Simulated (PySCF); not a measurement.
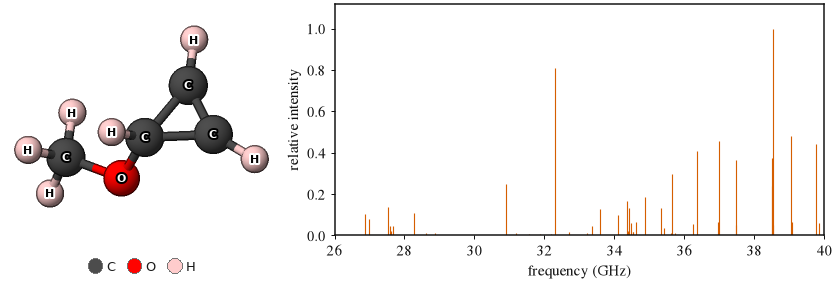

C₄H₆O, SMILES COC1C=C1. Simulated rotational absorption lines between 26 and 40 GHz at 3 K: rigid rotor with the equilibrium constants and dipole of one optimised conformer (PBE0-D3(BJ)/def2-SVP, PySCF), commonest isotopes; no centrifugal distortion, hyperfine structure, internal rotation or nuclear-spin weights; lines within 1 MHz of each other are summed.

> What are the rotational constants, and what kind of rotor is it?

Rotational constants A, B, C = 16.11, 3.624, 3.275 GHz; Ray's κ = −0.95, a near-prolate asymmetric top.

> Assign the strongest lines, as J(Ka,Kc).

| GHz | upper | lower | type | relative intensity |
| --- | --- | --- | --- | --- |
| 38.53 | 4(1,4) | 3(0,3) | b | 1.00 |
| 32.31 | 3(1,3) | 2(0,2) | b | 0.81 |
| 39.04 | 3(2,2) | 3(1,3) | b | 0.48 |
| 36.98 | 3(2,1) | 3(1,2) | b | 0.46 |
| 39.75 | 4(2,3) | 4(1,4) | b | 0.44 |
| 36.37 | 4(2,2) | 4(1,3) | b | 0.41 |

Known limits of this run: coarse grid, loose stop and no frequency check, small forces are noise and the end may be a saddle.

Cost: the PBE0-D3(BJ)/def2-SVP geometry optimisation behind this (11 atoms in its input) needed 23 s on one thread (processor not recorded).
